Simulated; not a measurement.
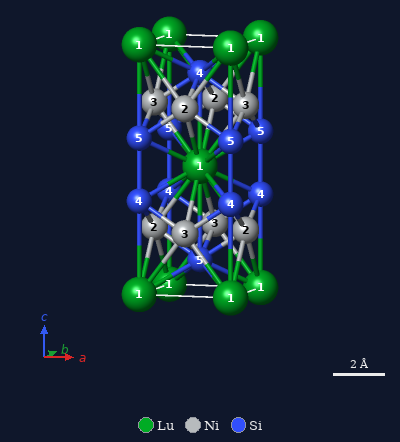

The structure (ball-and-stick view of the cell 2 times as large as that of the calculation, set on its symmetry axes, seen slightly off an axis; atoms are numbered from 1 in the order of the input). An atom can appear more than once, as a periodic image.

# LuNi₂Si₂: single-point calculation

System: LuNi₂Si₂ (5 atoms in the cell).
Method: DFT PBEsol, scalar-relativistic, plane waves, PAW, spin-polarised.

The structure was built on a prototype by a generator; it need not be a known phase. Figures and captions count atoms from 1; the log counts them from 0 in places.

**The program's output**
```
basis.fft_grid_basis auto: the FFT boxes are laid along the combinations [[1, 0, 1], [0, 1, 1], [0, 0, 1]] of the cell's own vectors, 3.822, 3.822 and 5.688 Å long. The dense box has 27×27×40 points. Along the cell's own vectors, as sized, it would have 40×40×40, 2.19 times as many. Of the 16 symmetry operations that the crystal satisfies within crystal.symmetry.tolerance (time reversal apart; of a slab, those that keep its plane) the dense box along the cell's own vectors carries 16, and the one as laid loses 12 of those. basis.fft_grid_basis: typed keeps the cell's own vectors: state it where this run's energies or levels are differenced outside the engine with another run's, or held beside a run that keeps those vectors.
Lu: projections on atomic orbitals take those of the free atom [Kr 4d10] 4f14 5s2 5p6 5d1 6s2, of charge +0.00 (hamiltonian.pseudopotentials.projection_atoms); the dataset's partial waves leave at most 5.1e-5 of an orbital's norm unspanned inside its sphere
Engine: dft, aarch64-unknown-linux-gnu
Pseudopotentials: kind: paw
Pseudopotential: Lu, paw, valence charge 25, recommended cutoff 420 eV (normal), Lu.paw
Pseudopotential: Ni, paw, valence charge 18, recommended cutoff 420 eV (normal), Ni.paw
Pseudopotential: Si, paw, valence charge 4, recommended cutoff 420 eV (normal), Si.paw
Functional definition: PBEsol
  exchange = pbesol_x
  correlation = pbesol_c
Crystal: 5 atoms, lattice volume = 73.118 Å³
Basis set: ecut = 420 eV, 1421 PW (Γ), FFT grids on a1+a3, a2+a3, a3, exchange–correlation on 54×54×80 points (8 copies of the dense FFT grid, shifted against one another)
Bands: 43, of which v1, the nominal top of the filled ones, is band 35 counted from 1 (34 counted from 0)
Symmetry: 16 space group operations
Space group: I4/mmm (ITA 139), of the structure as read, at distance tolerance 4.2e-5 Å
Magnetic group: BNS 139.531 (UNI 1191), of the structure as read, at distance tolerance 4.2e-5 Å
k-points: 30 of 216
Non-local potential: Lu, projectors of the file, l = 0: 3, l = 1: 2, l = 2: 2, l = 3: 3
Non-local potential: Ni, projectors of the file, l = 0: 3, l = 1: 2, l = 2: 3, l = 3: 1
Non-local potential: Si, projectors of the file, l = 0: 2, l = 1: 2, l = 2: 2
PAW form: soft (Blöchl's): semilocal exchange-correlation on the pseudo side does not see the compensation charge
PAW frozen core: Lu, regenerated for the run's functional, and the local potential with it (the file was generated under x = pbe(κ = 0.804, μ = 0.2195149727645171), c = pbe(β = 0.06672455060314922))
PAW frozen core: Ni, regenerated for the run's functional, and the local potential with it (the file was generated under x = pbe(κ = 0.804, μ = 0.2195149727645171), c = pbe(β = 0.06672455060314922))
PAW frozen core: Si, regenerated for the run's functional, and the local potential with it (the file was generated under x = pbe(κ = 0.804, μ = 0.2195149727645171), c = pbe(β = 0.06672455060314922))
PAW one-centre angular grid: Lu, 590 points (default); XC on 64 Gauss nodes
PAW one-centre angular grid: Ni, 590 points (default); XC on 64 Gauss nodes
PAW one-centre angular grid: Si, 110 points (default); XC on 64 Gauss nodes
Initial density: superposition of atomic densities (chi_scale 0.1, normalization cell, long waves kept (reshape's long-wave potential 0.00 eV rms))
Starting moments: Σ|m| = 1.6 μB on 2 of 5 sites
Initial wavefunctions: pseudopotential atomic-orbital guess
Functional: x = pbesol(κ = 0.804, μ = 0.12345679012345678), c = pbesol(β = 0.046)
SCF iter   1: F=—  HF=-27469.294935 eV  |F-HF|=—  |Δ(HF+E_count)|=         —  Δρ=7.60e-2 (↑7.60e-2 ↓4.67e-2)  dr2=7.47e0  dr2_m=2.37e-1  M=0.972 μB ∫|m|=1.095 μB  β_m=0.30  ethr=3.10e-3  ⟨swp⟩=7.2  Hψ=11719  notcnv=0
preconditioner: auto → Kerker (q_TF=auto, 2.702 Å⁻¹)  [metal: Δε(μ)=0.019 eV  Ē_g=10.369 eV  σ=0.100 eV  W_gap=0.11  n_scr=32 (ndim 8)  ℏωp=31.0 eV  f_vac=0.000  D(μ)=3.49/eV (n_scr^D=32)]
spin=Collinear: Kerker preconditioning applied to the charge; magnetization (m = ρ↑ − ρ↓) channel mixes plain (no charge-response kernel on spin).
SCF iter   2: F=—  HF=-27468.885150 eV  |F-HF|=—  |Δ(HF+E_count)|=   4.10e-1  Δρ=7.64e-2 (↑1.35e-2 ↓7.64e-2)  dr2=3.62e0  dr2_m=9.23e-1  M=0.392 μB ∫|m|=0.511 μB  β_m=0.30  ethr=3.10e-3  ⟨swp⟩=4.0  Hψ=5993  notcnv=0  defer=152
SCF iter   3: F=—  HF=-27468.630834 eV  |F-HF|=—  |Δ(HF+E_count)|=   2.54e-1  Δρ=2.81e-2 (↑2.18e-2 ↓2.81e-2)  dr2=2.55e-1  dr2_m=3.56e-1  M=0.492 μB ∫|m|=0.579 μB  β_m=0.30  ethr=3.10e-3  ⟨swp⟩=2.9  Hψ=4260  notcnv=0  defer=145
SCF iter   4: F=—  HF=-27468.686250 eV  |F-HF|=—  |Δ(HF+E_count)|=   5.54e-2  Δρ=1.96e-2 (↑1.96e-2 ↓1.89e-2)  dr2=1.78e-2  dr2_m=2.43e-1  M=0.422 μB ∫|m|=0.507 μB  β_m=0.30  ethr=3.70e-4  ⟨swp⟩=3.1  Hψ=6023  notcnv=0  defer=153
SCF iter   5: F=—  HF=-27468.685329 eV  |F-HF|=—  |Δ(HF+E_count)|=   9.21e-4  Δρ=2.17e-2 (↑1.14e-2 ↓2.17e-2)  dr2=9.05e-2  dr2_m=1.82e-1  M=0.354 μB ∫|m|=0.433 μB  β_m=0.30  ethr=2.58e-5  ⟨swp⟩=2.9  Hψ=6732  notcnv=0  defer=149
SCF iter   6: F=—  HF=-27468.684265 eV  |F-HF|=—  |Δ(HF+E_count)|=   1.06e-3  Δρ=1.43e-2 (↑1.43e-2 ↓9.57e-3)  dr2=1.30e-2  dr2_m=9.54e-2  M=0.355 μB ∫|m|=0.421 μB  β_m=0.30  ethr=2.58e-5  ⟨swp⟩=2.0  Hψ=4080  notcnv=0  defer=149
SCF iter   7: F=—  HF=-27468.694553 eV  |F-HF|=—  |Δ(HF+E_count)|=   1.03e-2  Δρ=1.26e-2 (↑1.26e-2 ↓6.75e-3)  dr2=2.13e-2  dr2_m=6.24e-2  M=0.332 μB ∫|m|=0.390 μB  β_m=0.30  ethr=1.89e-5  ⟨swp⟩=2.0  Hψ=3804  notcnv=0  defer=149
Mixer restart at iter 7: flushing history
spin-set hold released at iteration 7 (site moments contracting): the magnetisation degrees of freedom join the quasi-Newton model from the next iteration; the mixer history was flushed
SCF iter   8: F=—  HF=-27468.697709 eV  |F-HF|=—  |Δ(HF+E_count)|=   3.16e-3  Δρ=8.53e-3 (↑8.50e-3 ↓8.53e-3)  dr2=2.81e-4  dr2_m=4.85e-2  M=0.297 μB ∫|m|=0.347 μB  β_m=0.65  ethr=1.89e-5  ⟨swp⟩=1.7  Hψ=3115  notcnv=0  defer=149
SCF iter   9: F=—  HF=-27468.714314 eV  |F-HF|=—  |Δ(HF+E_count)|=   1.66e-2  Δρ=1.11e-2 (↑1.11e-2 ↓3.53e-3)  dr2=1.13e-1  dr2_m=9.86e-3  M=0.252 μB ∫|m|=0.282 μB  β_m=0.65  ethr=4.07e-7  ⟨swp⟩=3.9  Hψ=7654  notcnv=0  defer=150
SCF iter  10: F=—  HF=-27468.709763 eV  |F-HF|=—  |Δ(HF+E_count)|=   4.55e-3  Δρ=5.25e-3 (↑2.61e-3 ↓5.25e-3)  dr2=3.45e-2  dr2_m=1.37e-3  M=0.123 μB ∫|m|=0.135 μB  β_m=0.75  ethr=4.07e-7  ⟨swp⟩=3.9  Hψ=7816  notcnv=0  defer=150
SCF iter  11: F=—  HF=-27468.708107 eV  |F-HF|=—  |Δ(HF+E_count)|=   1.66e-3  Δρ=2.33e-3 (↑5.67e-4 ↓2.33e-3)  dr2=4.18e-3  dr2_m=6.53e-4  M=0.096 μB ∫|m|=0.103 μB  β_m=0.59  ethr=4.07e-7  ⟨swp⟩=3.0  Hψ=5713  notcnv=0  defer=150
SCF iter  12: F=—  HF=-27468.707665 eV  |F-HF|=—  |Δ(HF+E_count)|=   4.42e-4  Δρ=7.33e-4 (↑6.23e-4 ↓7.33e-4)  dr2=4.87e-5  dr2_m=2.97e-4  M=0.075 μB ∫|m|=0.080 μB  β_m=0.59  ethr=4.07e-7  ⟨swp⟩=3.1  Hψ=5548  notcnv=0  defer=149
SCF iter  13: F=—  HF=-27468.707844 eV  |F-HF|=—  |Δ(HF+E_count)|=   1.79e-4  Δρ=5.07e-4 (↑5.07e-4 ↓1.51e-4)  dr2=1.05e-4  dr2_m=6.16e-5  M=0.043 μB ∫|m|=0.045 μB  β_m=0.79  ethr=7.06e-8  ⟨swp⟩=3.2  Hψ=5822  notcnv=0  defer=149
SCF iter  14: F=—  HF=-27468.707929 eV  |F-HF|=—  |Δ(HF+E_count)|=   8.53e-5  Δρ=8.61e-5 (↑8.61e-5 ↓7.86e-5)  dr2=5.56e-7  dr2_m=4.33e-6  M=-0.003 μB ∫|m|=0.003 μB  β_m=0.84  ethr=7.06e-8  ⟨swp⟩=2.3  Hψ=4517  notcnv=0  defer=149
SCF iter  15: F=—  HF=-27468.707927 eV  |F-HF|=—  |Δ(HF+E_count)|=   1.57e-6  Δρ=4.17e-5 (↑4.17e-5 ↓7.68e-6)  dr2=6.80e-7  dr2_m=3.62e-7  M=-0.001 μB ∫|m|=0.001 μB  β_m=0.92  ethr=8.06e-10  ⟨swp⟩=3.2  Hψ=6316  notcnv=0  defer=149
iter 16 did not close the SCF: its close was put off for a magnetic moment that had not settled (scf_convergence_deferred on its scf_iter line)
SCF iter  16: F=-27468.707928 eV  HF=-27468.707928 eV  |F-HF|=4.16e-8  |Δ(HF+E_count)|=   1.61e-7  Δρ=5.63e-6 (↑5.63e-6 ↓3.39e-6)  dr2=4.72e-8  dr2_m=2.86e-9  M=0.000 μB ∫|m|=0.000 μB  β_m=0.96  ethr=1.45e-10  ⟨swp⟩=12.0  Hψ=16946  notcnv=0
iter 17 did not close the SCF: its close was put off for a magnetic moment that had not settled (scf_convergence_deferred on its scf_iter line)
SCF iter  17: F=-27468.707928 eV  HF=-27468.707928 eV  |F-HF|=2.57e-8  |Δ(HF+E_count)|=   3.73e-9  Δρ=3.80e-6 (↑3.80e-6 ↓2.61e-6)  dr2=2.51e-8  dr2_m=4.45e-10  M=0.000 μB ∫|m|=0.000 μB  β_m=0.93  ethr=6.84e-11  ⟨swp⟩=3.5  Hψ=10399  notcnv=0
SCF iter  18: F=-27468.707928 eV  HF=-27468.707928 eV  |F-HF|=4.41e-9  |Δ(HF+E_count)|=   1.54e-9  Δρ=1.75e-6 (↑1.75e-6 ↓1.20e-6)  dr2=4.69e-9  dr2_m=6.52e-11  M=-0.000 μB ∫|m|=0.000 μB  ethr=3.63e-11  ⟨swp⟩=3.1  Hψ=9809  notcnv=0
WARN: the starting moments were not kept: the SCF closed with an absolute magnetisation of 3.8e-5 μB, where they sum to 1.6 μB in size (2 sites). That is at most 0.1 of that sum. Measured as dr2_m measures the in/out step, that magnetisation stands 1.2e-9 eV from none, at or under the dr2_threshold of 1.0e-7 eV: it is no larger than a step whose dr2_m would equal this threshold. The system may hold no moment; this SCF shows only that its start led to no more than that. To try another start: raise the starting moments (crystal.atoms[].spin, magnetization.per_species, magnetization.initial_magnetization, or on a non-collinear deck that types none of these the spinor_matrix: blocks that start its atoms; where the total moment is fixed, keep their sum and leave initial_magnetization as it is; typed ones take the place of any that the run laid by itself, positive ones on a crystal's lanthanoids without a Hubbard term where scf.initial_density.shell_occupations: [] is typed) or, if the notice of its spin-set hold's release reads "site moments contracting" or "site moments show no strong build", lengthen the hold (scf.mixing.spin_hold: { on: { confirm: 4 } }). Each may lead to a state that holds a moment. A second SCF, from the converged charge density, with the starting moments and any scf.initial_density.shell_occupations laid on it anew, would have followed, and was not run: the deck does not ask for one (magnetization.retry_lost_moments is false, the default). To let it run, set magnetization.retry_lost_moments: true and run the deck again, where that key's refused combinations let it; where memory then withholds it, that run's warning says so.
SCF 1 converged in 18 iterations: F = -27468.707928 eV  dr2 = 4.69e-9
  greatest PAW one-centre occupation: 1.001 electrons in one spin orbital (limit 2), on the Ni atom at site 2 (counted from 0), in its partial waves of l = 1
```

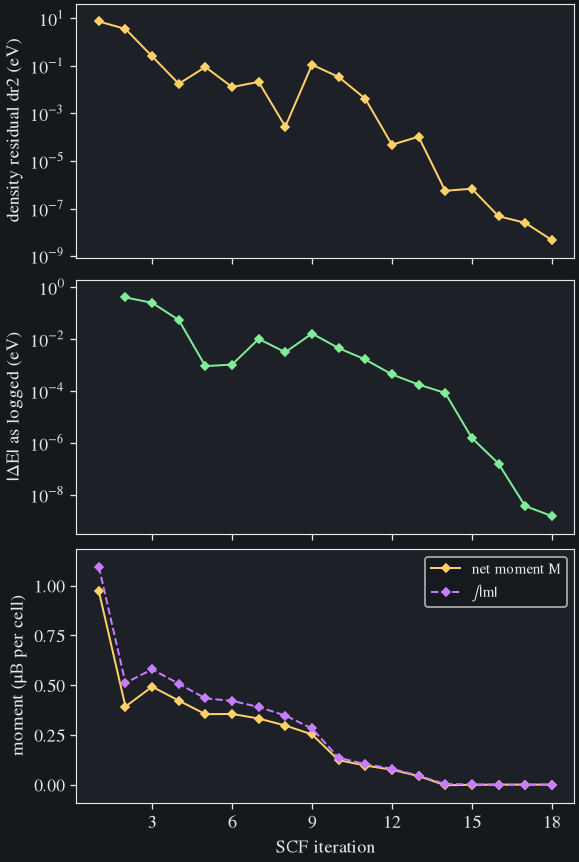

Convergence of the self-consistent field: density residual dr2, size of the energy change and magnetic moment against the SCF iteration. The residual falls unevenly and jumps up by a factor of two or more 3 times on the way down. The net moment goes from 1.0 to 0.0 μB per cell, and ∫|m| falls to zero.

```
SCF converged after 18 iterations
Magnetization: -0.0000 μB (34.5000 up, 34.5000 down)
Absolute magnetization: 0.0000 μB (∫|ρ↑−ρ↓|, with the PAW one-centre terms)
Spin contamination: 0.0000 ħ² per cell (⟨S²⟩ above its minimum at these occupations)
Per-site moments (μB) at R_I (Å): [(-2.2147510378491066e-6, 1.2302900037320905), (-1.4541186675492806e-5, 0.940008018741649), (-1.4541186675096796e-5, 0.940008018741649), (-9.084924530661643e-7, 0.940008018741649), (-9.084924531413226e-7, 0.940008018741649)]
Free energy (F): -27468.707928 eV
Harris-Foulkes:  -27468.707928 eV  (|F-HF|=4.41e-9)
Internal energy: -27468.686106 eV  (E = F + TS)
E sigma→0 (E₀):  -27468.697017 eV
Entropy (-TS):   -0.021821 eV (-4.364 meV/atom)
Fermi energy:    14.786727 eV
--- Per-component energies (eV) ---
  E_band       = -593.483045
  E_kinetic    = 1075.289550
  E_local      = -15437.650007  (includes V_loc(G=0)·N_el)
  E_nonlocal   = 1903.375152
  E_hartree    = 6572.754272
  E_xc         = -500.027652
  E_vxc        = -576.709708  (∫ρ·V_xc dr)
  E_paw        = -11443.228698  (= ΣΔE_a)
  E_vpaw       = -703.289596  (= ΣTr[D̂ρ^β])
  E_aug_tail   = 0.001084  (compensation charges beyond the density's cutoff)
  E_ewald      = -9640.849674
  E_core_change = 1.649867  (= ΣΔE_core)
  E_smearing   = -0.021821  (= −TS)
  E_closure    = 0.000000  (closes the sum)
  Σ components = -27468.707928   (vs F -27468.707928, Δ=0.00e0)
--- Forces (eV/Å), atoms counted from 1 ---
  atom   1  Lu    -0.00000000     0.00000000    -0.00000000
  atom   2  Ni     0.00000000    -0.00000000     0.00000000
  atom   3  Ni    -0.00000000     0.00000000    -0.00000000
  atom   4  Si     0.00000000    -0.00000000     0.46767701
  atom   5  Si    -0.00000000     0.00000000    -0.46767701
  max |Σ_I F_I| component: 5.55e-17 eV/Å
--- Stress (GPa, compression-positive) ---
       -2.208429      -0.000000       0.000000
       -0.000000      -2.208429      -0.000000
        0.000000      -0.000000     -10.819757
  P = ⅓ Tr σ = -5.0789 GPa (-50.789 kbar)
--- Band table (eV; the first three rows and the last of 60) ---
  k-point 0 ↑: bands = ["-88.2819", "-88.2746", "-48.8455", "-48.8446", "-48.8446", "-48.8367", "-48.8006", "-48.8006", "-40.9803", "-11.6844", "-11.6506", "-11.6506", "3.5292", "7.8958", "8.8304", "10.1697", "10.1697", "10.1781", "10.2031", "10.2031", "10.2109", "10.2430", "11.3422", "11.3422", "11.5812", "11.5898", "12.5732", "12.5732", "12.9334", "13.0135", "13.4512", "13.7868", "13.7868", "14.0630", "14.3555", "16.8920", "16.8920", "18.2777", "18.8877", "18.9497", "19.9429", "20.0316", "20.7071"]
  k-point 1 ↑: bands = ["-88.2810", "-88.2755", "-48.8458", "-48.8444", "-48.8378", "-48.8326", "-48.8128", "-48.7996", "-40.9790", "-11.6791", "-11.6781", "-11.6750", "4.0879", "7.8471", "9.2816", "10.1364", "10.1747", "10.1886", "10.1950", "10.2046", "10.2212", "10.2371", "10.7508", "11.3982", "11.5305", "11.6933", "11.7770", "12.7704", "12.8618", "12.9966", "13.1790", "13.2420", "13.5769", "14.0000", "14.4790", "14.9994", "18.1210", "18.6913", "18.9215", "19.6362", "20.3200", "21.2287", "21.3120"]
  k-point 2 ↑: bands = ["-88.2792", "-88.2774", "-48.8482", "-48.8421", "-48.8399", "-48.8372", "-48.8086", "-48.7976", "-40.9765", "-11.7285", "-11.7238", "-11.6661", "5.3436", "7.8707", "9.2142", "9.9397", "10.1866", "10.1959", "10.2046", "10.2101", "10.2388", "10.2437", "10.2733", "10.9547", "11.5873", "11.8821", "11.9913", "12.4875", "12.4964", "12.6756", "12.9725", "13.1221", "13.1299", "13.5713", "14.5290", "14.6924", "17.6563", "18.5832", "18.9013", "19.8747", "20.1044", "20.1059", "20.3902"]
  k-point 29 ↓: bands = ["-88.2819", "-88.2746", "-48.8455", "-48.8446", "-48.8446", "-48.8367", "-48.8006", "-48.8006", "-40.9802", "-11.6905", "-11.6505", "-11.6505", "4.9562", "4.9971", "10.0209", "10.1641", "10.1774", "10.1774", "10.1960", "10.2020", "10.2116", "10.2116", "11.2531", "11.2531", "11.6274", "11.8118", "12.2270", "12.4324", "12.4324", "13.4705", "14.0629", "14.0924", "14.0924", "14.3911", "15.3406", "17.6466", "17.6466", "18.1466", "18.1965", "18.4782", "19.9262", "20.2621", "20.2621"]
--- Löwdin populations: 5 sites ---
  site symbol       q [e]    m [muB]
     0     Lu     24.8741    -0.0000
     1     Ni     17.4762    -0.0000
     2     Ni     17.4762    -0.0000
     3     Si      4.3176    -0.0000
     4     Si      4.3176    -0.0000
  spilling = 0.007802 (of n_electrons = 69.000000)
```

**File populations.tsv**
```
# site	symbol	l	j	q_up	q_dn
# orbitals = lowdin
# n_electrons = 69.000000
# spilling = 0.007802
# projection_atom_Lu: [Kr 4d10] 4f14 5s2 5p6 5d1 6s2
0	Lu	0_5S	-	0.992128	0.992128
0	Lu	0_6S	-	0.245019	0.245019
0	Lu	1_5P	-	2.994794	2.994794
0	Lu	2_5D	-	1.211595	1.211600
0	Lu	3_4F	-	6.993529	6.993529
1	Ni	0_3S	-	0.993150	0.993150
1	Ni	0_4S	-	0.281080	0.281080
1	Ni	1_3P	-	2.996676	2.996676
1	Ni	2_3D	-	4.467193	4.467206
2	Ni	0_3S	-	0.993150	0.993150
2	Ni	0_4S	-	0.281080	0.281080
2	Ni	1_3P	-	2.996676	2.996676
2	Ni	2_3D	-	4.467193	4.467206
3	Si	0_3S	-	0.630655	0.630656
3	Si	1_3P	-	1.528119	1.528122
4	Si	0_3S	-	0.630655	0.630656
4	Si	1_3P	-	1.528119	1.528122
```

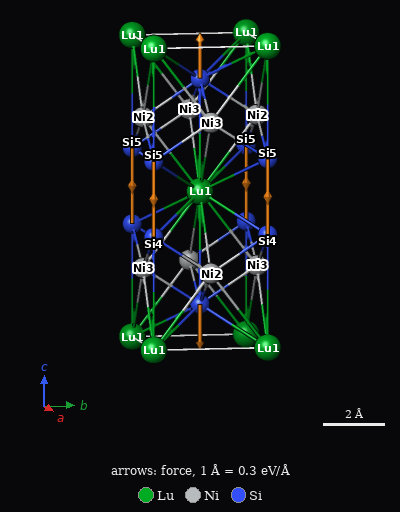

Forces on the atoms as orange arrows (ball-and-stick view of the cell 2 times as large as that of the calculation, set on its symmetry axes, seen slightly off an axis; atoms are numbered from 1 in the order of the input). The largest act on Si4, Si5 (0.47 eV/Å). The geometry is not a stationary point of this energy.

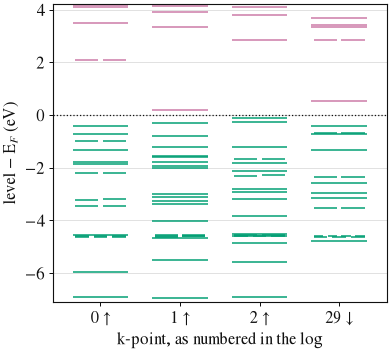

Kohn–Sham levels near the Fermi level (dotted) at the few k-points that the log prints; levels within 0.02 eV of each other stand side by side. The system is metallic on the full mesh.

The run was set up as follows.

**Input file**
```yaml
crystal:
  lattice:
    - [-1.91111821, 1.91111821, 5.00485908]
    - [1.91111821, -1.91111821, 5.00485908]
    - [1.91111821, 1.91111821, -5.00485908]
  atoms:
    - { symbol: Lu, position: [0.0, 0.0, 0.0] }
    - { symbol: Ni, position: [0.75, 0.25, 0.5], spin: 0.8 }
    - { symbol: Ni, position: [0.25, 0.75, 0.5], spin: 0.8 }
    - { symbol: Si, position: [0.374, 0.374, 0.0] }
    - { symbol: Si, position: [0.626, 0.626, 0.0] }
basis:
  ecutwfc: 420
kpoints:
  mp_grid: { grid: [6, 6, 6] }
hamiltonian:
  xc: pbesol
scf:
  occupations: { method: gaussian, width: 0.1 }
  lower_state_search: "off"
output:
  forces: true
  stress: true
  eigenvalues: true
  populations: true
magnetization:
  spin_polarized: true
```

Command:
```bash
dft run input.yaml --threads 8 --pin off --max-ram 14336MiB --backend cpu --events-out ev --progress --plain --runs-dir out
```

**Key numbers**

- outcome: converged
- space group (tolerance 0.01 Å): I4/mmm (139)
- electrons treated: 69
- free energy: −27468.7079 eV
- Fermi energy: 14.787 eV
- gap on the k-point mesh: none (metallic)
- net moment of the cell: 0.00 μB
- integrated absolute moment: 0.00 μB
- pressure: −5.08 GPa
- largest force (length of the vector): 0.468 eV/Å
- hardware: 8 threads of Arm Neoverse V2, 24 GiB of memory available, shared host
- wall time: 3.8 s (CPU time 26 s)
- peak memory: 0.58 GiB

The electronic state found may not be the lowest one. The program warns: some starting moments were not kept.
